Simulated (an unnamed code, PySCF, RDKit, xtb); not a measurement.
# GeSiNHF2: a search for the lowest isomer, part 2 of 2

Only the formula GeSiNHF2 is given. Aim: find the structure of lowest free energy at 298.15 K, then its properties.

xtb, the unnamed code and PySCF; isolated molecules. Earlier steps stand in the parts before.

## 11. c210a at MP2/def2-TZVPP

File input.yaml:

```yaml
crystal:
  periodic: [false, false, false]
  atoms:
    - {symbol: F, position_ang: [-1.706818, -0.903860, -2.321400]}
    - {symbol: F, position_ang: [-2.632778, -1.293094, 0.046586]}
    - {symbol: Ge, position_ang: [1.470132, -2.172190, 0.109432]}
    - {symbol: "N", position_ang: [-0.081792, -2.064802, -0.479767]}
    - {symbol: Si, position_ang: [-1.659190, -1.927758, -1.074054]}
    - {symbol: H, position_ang: [-2.244181, -3.209847, -1.513547]}
basis:
  gaussian:
    orbitals: def2-TZVPP
magnetization:
  spin_polarized: false
  initial_magnetization: 0
correlation:
  method: mp2
  frozen_orbitals: {H: 0, Ge: 9, "N": 1, Si: 5, F: 1}
```

On the command line:

```
dft run input.yaml --threads 1 --pin off --max-ram 2610MiB --events-out events.jsonl --progress --plain --runs-dir runs
```

Log (excerpt; [...] marks lines left out):

```text
Warning: RAYON_NUM_THREADS=1 ignored (pool sized by the plan → 1); use --threads N
Functional definition: HF
  name "HF"
[...]
1259 factors; integrals over basis functions are off by at most 1.3e-3 eV
[...]
mean field -71253.22924587 eV, -2618.5078776122 hartree, gradient 1.8e-6 eV, S^2 0.000000; 0 other end points of the search recorded, 0 dependent functions left out
17 core orbitals not correlated: weight in the atoms' cores, before any rotation towards them, 1.000 or more for the frozen orbitals, at most 0.000 for the correlated occupied ones
reference -71253.22924587 eV, -2618.5078776122 hartree; 19, 19 occupied and 161, 161 virtual orbitals, 1259 factors
second order -28.27224754 eV of doubles, -0.00000000 eV of singles
Total energy: -71281.50149341 eV, -2619.5468635458 hartree
```

It took 5.1 s on 1 thread of Intel Xeon 6975P-C (Granite Rapids), shared host.

## 12. c153 at CCSD(T)/def2-SVP

File input.yaml:

```yaml
crystal:
  periodic: [false, false, false]
  atoms:
    - symbol: F
      position_ang: [-1.625654, 1.363114, 0.066381]
    - symbol: F
      position_ang: [2.353093, -1.091594, 0.557589]
    - symbol: Ge
      position_ang: [1.272913, 0.302135, 0.442981]
    - symbol: N
      position_ang: [-0.246764, -0.756307, 0.203515]
    - symbol: Si
      position_ang: [-1.895633, -0.264086, -0.013617]
    - symbol: H
      position_ang: [-0.047696, -1.759594, 0.204551]
basis:
  gaussian: {orbitals: def2-SVP}
correlation: {method: ccsd_t, frozen_orbitals: {H: 0, Ge: 9, "N": 1, Si: 5, F: 1}}
```

On the command line:

```
dft run input.yaml --threads 1 --pin off --max-ram 2610MiB --events-out events.jsonl --progress --plain --runs-dir runs
```

Log (excerpt; [...] marks lines left out):

```text
Warning: RAYON_NUM_THREADS=1 ignored (pool sized by the plan → 1); use --threads N
[... 2 set-up lines as earlier in the session ...]
[...]
935 factors; integrals over basis functions are off by at most 7.1e-4 eV
[...]
mean field -71232.89451452 eV, -2617.7605900186 hartree, gradient 7.1e-6 eV, S^2 0.000000; 1 other end points of the search recorded, 0 dependent functions left out
17 core orbitals not correlated: weight in the atoms' cores, before any rotation towards them, 1.000 or more for the frozen orbitals, at most 0.000 for the correlated occupied ones
reference -71232.89451452 eV, -2617.7605900186 hartree; 19, 19 occupied and 61, 61 virtual orbitals, 935 factors
second order -22.34201275 eV of doubles, -0.00000000 eV of singles
cycle   1  -21.99835574 eV  change    3.4e-1 eV  update   1.3e-1
[...]
cycle  10  -22.79171564 eV  change   -4.1e-5 eV  update   1.8e-5
perturbative correction -0.59245300 eV, -0.0217722460 hartree
Total energy: -71256.27868316 eV, -2618.6199423656 hartree
```

It took 9 s on 1 thread of Intel Xeon 6975P-C (Granite Rapids), shared host.

## 13. The ranking

Energies in kcal/mol from c210a; G adds the thermal terms to the CCSD(T)/def2-SVP + MP2/def2-TZVPP - MP2/def2-SVP energy. The columns left of the relaxed level are at the tight-binding geometries.

| label | SMILES | spin | GFN2-xTB | HF/STO-3G | r2SCAN-D4/def2-SVP | PBE0-D3(BJ)/def2-SVP | HF/def2-SVP | MP2/def2-SVP | CCSD(T)/def2-SVP + MP2/def2-TZVPP - MP2/def2-SVP | G | share at equilibrium | T1 |
| --- | --- | --- | --- | --- | --- | --- | --- | --- | --- | --- | --- | --- |
| c210a | [F][SiH]([F])[N][Ge] ‡ | singlet | 0.0 | 0.0 | 0.0 | 0.0 | 0.0 | 0.0 | 0.0 | 0.0 | 100.0 % | 0.018 |
| c153 | [F][Si][NH][Ge][F] ‡ | singlet | 12.2 | 20.6 | 28.0 | 22.4 | 26.2 | 32.7 | 30.5 | 30.7 | < 0.1 % | 0.015 |
| c005a | [F][Si][NH][Ge][F] ‡ | singlet | 13.6 | 19.9 | 30.2 | 23.7 | 27.6 | 33.6 | 31.7 | 31.7 | < 0.1 % | 0.015 |

‡ marks the bonded skeleton alone, with all bonds drawn single: no Lewis structure was assigned that passes a check against the bond lengths.

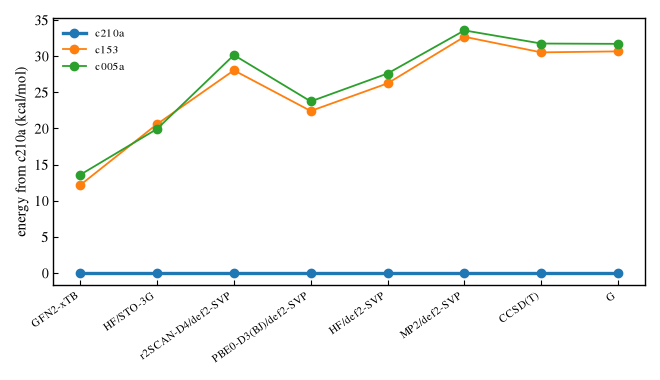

The finalists at each level, measured from c210a.

Lowest found: c210a, `[F][SiH]([F])[N][Ge]` ‡, a singlet of point group Cs. Bond lengths: Ge3–N4 1.663 Å, F1–Si5 1.614 Å, F2–Si5 1.614 Å, N4–Si5 1.691 Å, Si5–H6 1.476 Å. Angles: Ge3–N4–Si5 179.0°, F1–Si5–F2 105.6°, F1–Si5–N4 110.5°, F2–Si5–N4 110.5°, F1–Si5–H6 108.0°, F2–Si5–H6 108.0°, N4–Si5–H6 113.8°.

```xyz
6

F    -1.7068   -0.9039   -2.3214
F    -2.6328   -1.2931    0.0466
Ge    1.4701   -2.1722    0.1094
N    -0.0818   -2.0648   -0.4798
Si   -1.6592   -1.9278   -1.0741
H    -2.2442   -3.2098   -1.5135
```

‡ marks the bonded skeleton alone, with all bonds drawn single: no Lewis structure was assigned that passes a check against the bond lengths.

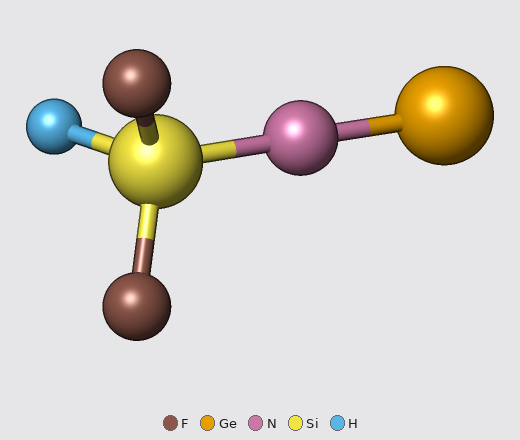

The lowest structure found, seen from a chosen angle (fluorine brown, germanium amber, nitrogen pink, silicon yellow, hydrogen blue).

## 14. Density, orbitals and dipole (PBE0/def2-TZVPD)

File input.yaml:

```yaml
crystal:
  periodic: [false, false, false]
  atoms:
    - symbol: F
      position_ang: [-1.706818, -0.903860, -2.321400]
    - symbol: F
      position_ang: [-2.632778, -1.293094, 0.046586]
    - symbol: Ge
      position_ang: [1.470132, -2.172190, 0.109432]
    - symbol: N
      position_ang: [-0.081792, -2.064802, -0.479767]
    - symbol: Si
      position_ang: [-1.659190, -1.927758, -1.074054]
    - symbol: H
      position_ang: [-2.244181, -3.209847, -1.513547]
basis:
  gaussian: {orbitals: def2-TZVPD}
hamiltonian: {xc: pbe0}
output: {forces: true, orbitals: {seedname: orbitals}}
```

On the command line:

```
dft run input.yaml --threads 1 --pin off --max-ram 2610MiB --events-out events.jsonl --progress --plain --runs-dir runs
```

Log (excerpt; [...] marks lines left out):

```text
Warning: RAYON_NUM_THREADS=1 ignored (pool sized by the plan → 1); use --threads N
[... 2 set-up lines as earlier in the session ...]
[...]
1346 factors; their error is unknown
[...]
mean field -71326.16778636 eV, -2621.1883195358 hartree, gradient 1.4e-5 eV, S^2 0.000000; 0 other end points of the search recorded, 0 dependent functions left out
[...]
reference -71326.16782781 eV, -2621.1883210589 hartree; 36, 36 occupied and 187, 187 virtual orbitals, 1346 factors
[...]
Atom 1 at    -2.632778    -1.293094     0.046586 Å, force     0.491190    -0.336123    -0.591209 eV/Å
Atom 2 at     1.470132    -2.172190     0.109432 Å, force     0.004286     0.000043     0.001683 eV/Å
Atom 3 at    -0.081792    -2.064802    -0.479767 Å, force    -0.471791     0.041015    -0.177744 eV/Å
Atom 4 at    -1.659190    -1.927758    -1.074054 Å, force    -0.062941     0.709600     0.092028 eV/Å
Atom 5 at    -2.244181    -3.209847    -1.513547 Å, force     0.030610     0.124430     0.032423 eV/Å
Dipole moment:     0.765613    -0.330933     0.244983 e Å
```

Run time: 11 s. Hardware: 1 thread of Intel Xeon 6975P-C (Granite Rapids), shared host; peak memory 0.63 GiB.

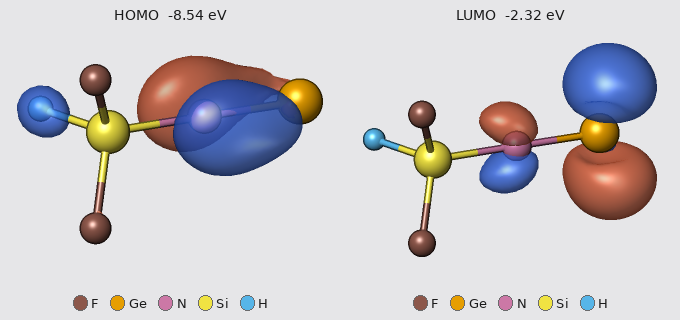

Frontier orbitals of this run, surfaces at ±0.2 Å^-3/2.

## 15. Frequencies after a tight-binding relaxation (GFN2-xTB)

File start.xyz:

```xyz
6
c210a
F     -1.706818    -0.903860    -2.321400
F     -2.632778    -1.293094     0.046586
Ge     1.470132    -2.172190     0.109432
N     -0.081792    -2.064802    -0.479767
Si    -1.659190    -1.927758    -1.074054
H     -2.244181    -3.209847    -1.513547
```

On the command line:

```
xtb start.xyz --gfn 2 --ohess tight
```

Log (excerpt; [...] marks lines left out):

```text
[...]
         ::                     SUMMARY                     ::
         :::::::::::::::::::::::::::::::::::::::::::::::::::::
         :: total energy             -16.732352713311 Eh    ::
         :: gradient norm              0.000275384068 Eh/a0 ::
         :: HOMO-LUMO gap              3.911036567730 eV    ::
         ::.................................................::
         :: SCC energy               -16.814054908562 Eh    ::
         :: -> isotropic ES            0.041357326131 Eh    ::
         :: -> anisotropic ES          0.004426368701 Eh    ::
         :: -> anisotropic XC         -0.001441182652 Eh    ::
         :: -> dispersion             -0.004289513868 Eh    ::
         :: repulsion energy           0.081702195251 Eh    ::
         :: add. restraining           0.000000000000 Eh    ::
         :: total charge              -0.000000000000 e     ::
         :::::::::::::::::::::::::::::::::::::::::::::::::::::
[...]
          | TOTAL ENERGY              -16.732352713301 Eh   |
          | TOTAL ENTHALPY            -16.706335732274 Eh   |
          | TOTAL FREE ENERGY         -16.745840435925 Eh   |
          | GRADIENT NORM               0.000275506023 Eh/α |
[...]
```

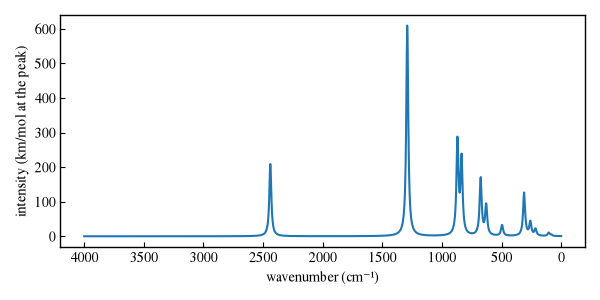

Harmonic infrared spectrum, unscaled, lines broadened by 10 cm⁻¹.

## 16. Electronic excitations (TD-PBE0/def2-SVPD)

An in-house driver calls PySCF's response routines at TD-PBE0/def2-SVPD; it has no typed input.

Log:

```text
coarse grid: 32024 points
cycle   1  E = -2620.3463207971  dE = -1.948e-01  |g| = 9.179e-01  |ddm| = 4.247e+00
cycle   2  E = -2619.2589730726  dE =  1.087e+00  |g| = 2.165e+00  |ddm| = 2.991e+00
cycle   3  E = -2620.4586792029  dE = -1.200e+00  |g| = 4.918e-01  |ddm| = 2.303e+00
cycle   4  E = -2620.5175275712  dE = -5.885e-02  |g| = 8.862e-02  |ddm| = 4.641e-01
cycle   5  E = -2620.5187231759  dE = -1.196e-03  |g| = 3.307e-02  |ddm| = 1.503e-01
cycle   6  E = -2620.5189974711  dE = -2.743e-04  |g| = 6.977e-03  |ddm| = 4.968e-02
cycle   7  E = -2620.5190111328  dE = -1.366e-05  |g| = 1.444e-03  |ddm| = 9.830e-03
cycle   8  E = -2620.5190116656  dE = -5.327e-07  |g| = 2.939e-04  |ddm| = 1.363e-03
final grid: 64536 points
cycle   9  E = -2620.5189695618  dE = -3.717e-09  |g| = 3.943e-04  |ddm| = 1.463e-03
cycle  10  E = -2620.5189694592  dE =  1.026e-07  |g| = 7.686e-04  |ddm| = 1.558e-03
cycle  11  E = -2620.5189695837  dE = -1.245e-07  |g| = 1.761e-04  |ddm| = 9.337e-04
cycle  12  E = -2620.5189695906  dE = -6.924e-09  |g| = 8.127e-06  |ddm| = 1.696e-04
cycle  13  E = -2620.5189695906  dE = -1.501e-11  |g| = 3.398e-06  |ddm| = 1.196e-05
converged SCF energy = -2620.5189695906

Static polarisability (au): isotropic 60.688, principal 48.806 49.218 84.038

Singlet excitations
state   eV       nm        f      main configurations
  1   4.4694    277.4   0.00021   H->L 0.66, H-1->L+1 0.33
  2   4.6970    264.0   0.00048   H->L+1 0.51, H-1->L 0.48
  3   4.7028    263.6   0.00035   H-1->L+1 0.67, H->L 0.32
  4   5.7762    214.6   0.06536   H-2->L 0.97
  5   5.7852    214.3   0.06600   H-2->L+1 0.91
  6   6.6256    187.1   0.45436   H-1->L 0.43, H->L+1 0.39
  7   7.3258    169.2   0.00954   H-3->L 0.98
  8   7.4112    167.3   0.02737   H-3->L+1 0.94

Triplet excitations (Tamm-Dancoff, eV): 3.6811 4.0076 4.0121
```

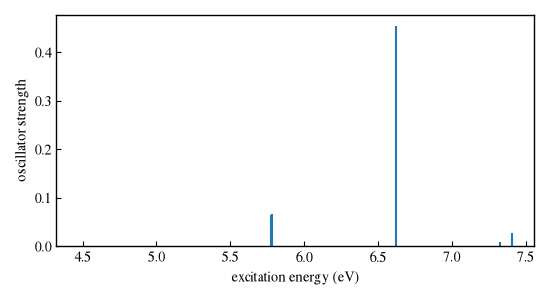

Vertical excitations as sticks.

The roots found:

| excited state | energy (eV) | strength |
| --- | --- | --- |
| 1 | 4.469 | 0.0002 |
| 2 | 4.697 | 0.0005 |
| 3 | 4.703 | 0.0003 |
| 4 | 5.776 | 0.0654 |
| 5 | 5.785 | 0.0660 |
| 6 | 6.626 | 0.4544 |
| 7 | 7.326 | 0.0095 |
| 8 | 7.411 | 0.0274 |

## 17. NMR shieldings (GIAO PBE0/pcSseg-1)

An in-house driver calls PySCF's response routines at GIAO PBE0/pcSseg-1; it has no typed input.

Log:

```text
coarse grid: 32024 points
cycle   1  E = -2620.5922626554  dE = -2.338e-01  |g| = 1.230e+00  |ddm| = 2.575e+00
cycle   2  E = -2619.3749717417  dE =  1.217e+00  |g| = 2.420e+00  |ddm| = 2.189e+00
cycle   3  E = -2620.6741871700  dE = -1.299e+00  |g| = 7.127e-01  |ddm| = 1.936e+00
cycle   4  E = -2620.7991444380  dE = -1.250e-01  |g| = 1.146e-01  |ddm| = 5.028e-01
cycle   5  E = -2620.8012235765  dE = -2.079e-03  |g| = 5.385e-02  |ddm| = 1.387e-01
cycle   6  E = -2620.8016730739  dE = -4.495e-04  |g| = 1.049e-02  |ddm| = 3.484e-02
cycle   7  E = -2620.8016976260  dE = -2.455e-05  |g| = 3.454e-03  |ddm| = 1.049e-02
cycle   8  E = -2620.8016997661  dE = -2.140e-06  |g| = 8.572e-04  |ddm| = 2.384e-03
final grid: 64536 points
cycle   9  E = -2620.8016844071  dE =  9.301e-07  |g| = 2.159e-03  |ddm| = 2.073e-03
cycle  10  E = -2620.8016775066  dE =  6.900e-06  |g| = 5.767e-03  |ddm| = 5.153e-03
cycle  11  E = -2620.8016855389  dE = -8.032e-06  |g| = 1.286e-04  |ddm| = 3.685e-03
cycle  12  E = -2620.8016855418  dE = -2.905e-09  |g| = 1.637e-05  |ddm| = 1.177e-04
cycle  13  E = -2620.8016855418  dE = -2.819e-11  |g| = 2.578e-06  |ddm| = 9.767e-06
converged SCF energy = -2620.8016855418

GIAO shielding tensors (ppm)
atom      isotropic    diamagn.    paramagn.     s11        s22        s33       span
  0 F      313.356     470.800    -157.444    246.314    295.295    398.458    152.144
  1 F      313.355     471.186    -157.830    246.317    295.292    398.457    152.140
  2 Ge    1226.707    2759.294   -1532.588    514.996    516.094   2649.030   2134.035
  3 N      -17.779     330.259    -348.039   -205.455   -202.297    354.414    559.869
  4 Si     431.053     877.835    -446.782    421.473    429.385    442.300     20.827
  5 H       26.911      25.071       1.840     23.340     24.347     33.045      9.704
```

Isotropic shieldings (absolute, not shifts):

| atoms | shielding (ppm) |
| --- | --- |
| F1 | 313.4 |
| F2 | 313.4 |
| Ge3 | 1226.7 |
| N4 | -17.8 |
| Si5 | 431.1 |
| H6 | 26.91 |

## 18. The cation at the same geometry (PBE0/def2-TZVPD)

File input.yaml:

```yaml
crystal:
  periodic: [false, false, false]
  atoms:
    - {symbol: F, position_ang: [-1.706818, -0.903860, -2.321400]}
    - {symbol: F, position_ang: [-2.632778, -1.293094, 0.046586]}
    - {symbol: Ge, position_ang: [1.470132, -2.172190, 0.109432]}
    - {symbol: N, position_ang: [-0.081792, -2.064802, -0.479767]}
    - {symbol: Si, position_ang: [-1.659190, -1.927758, -1.074054]}
    - {symbol: H, position_ang: [-2.244181, -3.209847, -1.513547]}
basis:
  gaussian: {orbitals: def2-TZVPD}
total_charge: 1
magnetization: {spin_polarized: true, initial_magnetization: 1}
hamiltonian: {xc: pbe0}
```

On the command line:

```
dft run input.yaml --threads 1 --pin off --max-ram 2610MiB --events-out events.jsonl --progress --plain --runs-dir runs
```

Log (excerpt; [...] marks lines left out):

```text
Warning: RAYON_NUM_THREADS=1 ignored (pool sized by the plan → 1); use --threads N
[... 2 set-up lines as earlier in the session ...]
[...]
1346 factors; their error is unknown
[...]
mean field -71315.71405743 eV, -2620.8041520834 hartree, gradient 2.7e-6 eV, S^2 0.758022; 3 other end points of the search recorded, 0 dependent functions left out
reference -71315.71409929 eV, -2620.8041536218 hartree; 36, 35 occupied and 187, 188 virtual orbitals, 1346 factors
Total energy: -71315.71409929 eV, -2620.8041536218 hartree
```

It took 39 s on 1 thread of Intel Xeon 6975P-C (Granite Rapids), shared host; peak memory 1.2 GiB.

Difference from the parent: 10.45 eV.

## 19. The anion at the same geometry (PBE0/def2-TZVPD)

input.yaml, as its differences from that of step 18:

```diff
@@ -6,3 +6,3 @@
     - {symbol: Ge, position_ang: [1.470132, -2.172190, 0.109432]}
-    - {symbol: N, position_ang: [-0.081792, -2.064802, -0.479767]}
+    - {symbol: "N", position_ang: [-0.081792, -2.064802, -0.479767]}
     - {symbol: Si, position_ang: [-1.659190, -1.927758, -1.074054]}
@@ -11,4 +11,5 @@
   gaussian: {orbitals: def2-TZVPD}
-total_charge: 1
+total_charge: -1
 magnetization: {spin_polarized: true, initial_magnetization: 1}
 hamiltonian: {xc: pbe0}
+scf: {lower_state_search: "off"}
```

On the command line:

```
dft run input.yaml --threads 1 --pin off --max-ram 2610MiB --events-out events.jsonl --progress --plain --runs-dir runs
```

Log (excerpt; [...] marks lines left out):

```text
Warning: RAYON_NUM_THREADS=1 ignored (pool sized by the plan → 1); use --threads N
[... 2 set-up lines as earlier in the session ...]
[...]
1346 factors; their error is unknown
[...]
mean field -71326.66132636 eV, -2621.2064567961 hartree, gradient 3.8e-6 eV, S^2 0.754529; 0 other end points of the search recorded, 0 dependent functions left out
reference -71326.66137037 eV, -2621.2064584135 hartree; 37, 36 occupied and 186, 187 virtual orbitals, 1346 factors
Total energy: -71326.66137037 eV, -2621.2064584135 hartree
Checks for a lower state left out: stability, starts, cluster_reference, orbital_swaps, neighbouring_geometries, increment
```

Run time: 9.3 s. Hardware: 1 thread of Intel Xeon 6975P-C (Granite Rapids), shared host; peak memory 0.67 GiB.

Parent less the species with the added electron: 0.49 eV.

## 20. The triplet at the same geometry (PBE0/def2-TZVPD)

File input.yaml:

```yaml
crystal:
  periodic: [false, false, false]
  atoms:
    - {symbol: F, position_ang: [-1.706818, -0.903860, -2.321400]}
    - {symbol: F, position_ang: [-2.632778, -1.293094, 0.046586]}
    - {symbol: Ge, position_ang: [1.470132, -2.172190, 0.109432]}
    - {symbol: N, position_ang: [-0.081792, -2.064802, -0.479767]}
    - {symbol: Si, position_ang: [-1.659190, -1.927758, -1.074054]}
    - {symbol: H, position_ang: [-2.244181, -3.209847, -1.513547]}
basis:
  gaussian:
    orbitals: def2-TZVPD
magnetization:
  spin_polarized: true
  initial_magnetization: 2
hamiltonian:
  xc: {name: PBE0}
```

On the command line:

```
dft run input.yaml --threads 1 --pin off --max-ram 2610MiB --events-out events.jsonl --progress --plain --runs-dir runs
```

Log (excerpt; [...] marks lines left out):

```text
Warning: RAYON_NUM_THREADS=1 ignored (pool sized by the plan → 1); use --threads N
[... 2 set-up lines as earlier in the session ...]
[...]
1346 factors; their error is unknown
[...]
mean field -71322.46382883 eV, -2621.0522016073 hartree, gradient 7.9e-6 eV, S^2 2.009193; 6 other end points of the search recorded, 0 dependent functions left out
reference -71322.46387231 eV, -2621.0522032050 hartree; 37, 35 occupied and 186, 188 virtual orbitals, 1346 factors
Total energy: -71322.46387231 eV, -2621.0522032050 hartree
```

Run time: 2.1 min. Hardware: 1 thread of Intel Xeon 6975P-C (Granite Rapids), shared host; peak memory 1.1 GiB.

It lies 3.70 eV above the singlet.

## 21. What came out

What follows sums up all 2 parts.

| quantity | value |
| --- | --- |
| lowest structure found | [F][SiH]([F])[N][Ge] ‡, singlet, Cs |
| next finalist | [F][Si][NH][Ge][F] ‡, singlet, 30.7 kcal/mol higher in G |
| share at equilibrium, among the finalists | 100.0 % |
| funnel | 56 starts, 32 minima at GFN2-xTB, 10 screening runs, 1 rescued, 3 relaxed, 3 ranked |
| harmonic wavenumbers, lowest and highest (PBE0-D3(BJ)/def2-SVP) | 77 and 2329 cm⁻¹ |
| rotational constants, same geometry | 0.2243, 0.03383, 0.03071 cm⁻¹ |
| dipole moment (PBE0/def2-TZVPD) | 4.18 D |
| HOMO energy (PBE0/def2-TZVPD) | -8.54 eV |
| LUMO energy (PBE0/def2-TZVPD) | -2.32 eV |
| HOMO–LUMO gap (PBE0/def2-TZVPD) | 6.22 eV |
| lowest excitation (TD-PBE0/def2-SVPD) | 4.47 eV (f = 0.000) |
| lowest triplet excitation, same level, Tamm-Dancoff | 3.68 eV |
| vertical ionisation energy | 10.45 eV |
| vertical electron affinity | 0.49 eV |
| vertical triplet less singlet | +3.70 eV |

**Reading.** The lowest structure found is `[F][SiH]([F])[N][Ge]` ‡. The margin of 30.7 kcal/mol over the next finalist is beyond the usual error of the last level; it says nothing of structures that weren't ranked. GFN2-xTB, HF/STO-3G, r2SCAN-D4/def2-SVP, PBE0-D3(BJ)/def2-SVP, HF/def2-SVP and MP2/def2-SVP already put its bonding pattern lowest among the structures in one piece. Lowest found is not proven lowest: the search is finite, and each finalist counts with one conformer. Patterns outside the rules of the enumeration were met only by chance.

‡ marks the bonded skeleton alone, with all bonds drawn single: no Lewis structure was assigned that passes a check against the bond lengths.
